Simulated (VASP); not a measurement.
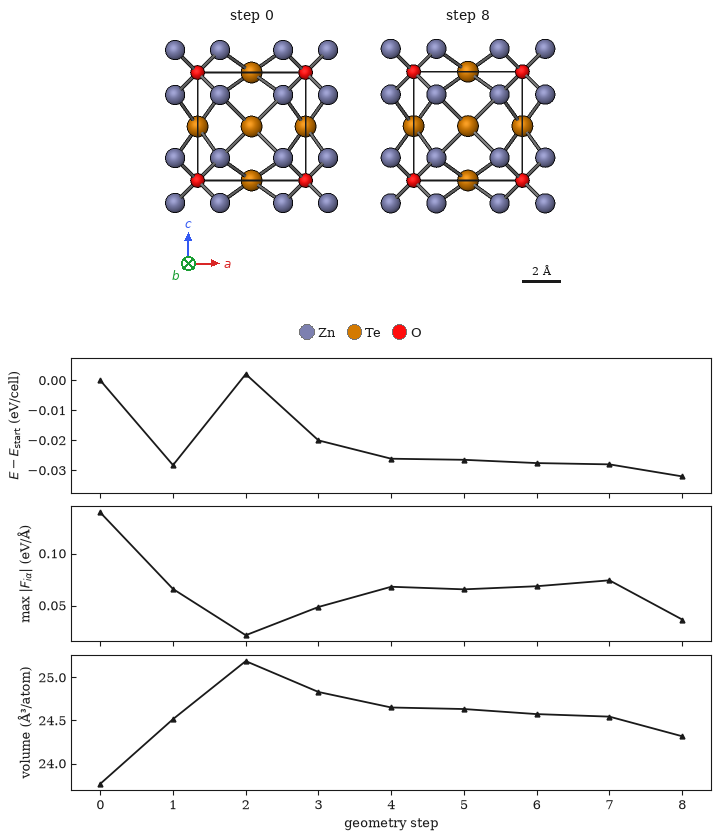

First and last geometry of a relaxation of solid Zn₄Te₃O (a generated structure, set up in P-43m), with the history of the run. Style: ball-and-stick. Shown: the cell of the calculation, along the b axis.

The run lets cell and atoms move.

Theory: VASP, Kohn-Sham DFT of a periodic cell, PBE, VASP PAW PBE potentials, recommended.

Input
```
SYSTEM = Zn4Te3O
PREC = Normal
ENCUT = 520
EDIFF = 1E-4
ISMEAR = 0
SIGMA = 0.15
LREAL = .False.
LASPH = .True.
NELM = 60
ALGO = Fast
ISIF = 3
LWAVE = .False.
LCHARG = .False.
GGA = PE
IBRION = 2
NSW = 24
EDIFFG = -0.08
```

Command:
```bash
cat potpaw_PBE.64/Zn/POTCAR potpaw_PBE.64/Te/POTCAR potpaw_PBE.64/O/POTCAR > POTCAR
mpirun -np 1 vasp_std > vasp.out
```

What do the curves and the structures tell?

It converged. Over 8 geometry steps the energy falls by 32.0 meV per cell of the calculation. Largest force component: 0.14 eV/Å at the start, 0.037 eV/Å at the end. Pressure: 1.46 GPa at the start and −0.51 GPa at the end. The largest moves relative to the cell, 0.018 Å, are those of Zn atoms. O and Te stay in place. The volume changes by +2.3 %, with a = b = c 5.750 → 5.794 Å (+0.8 %). Near-neighbour distances that change, for instance: O–Zn 2.072 → 2.106 Å, Te–Zn 2.659 → 2.671 Å. The space group stays P-43m (No. 215). At step 2 the optimiser overshot: the energy rose above the start, and later steps came back.

The PBE cell relaxation behind this (8 atoms in its input) took 74 s (wall time) on one MPI rank of Intel Xeon Platinum 8488C (Sapphire Rapids). The host was shared with other jobs, which can slow a run.
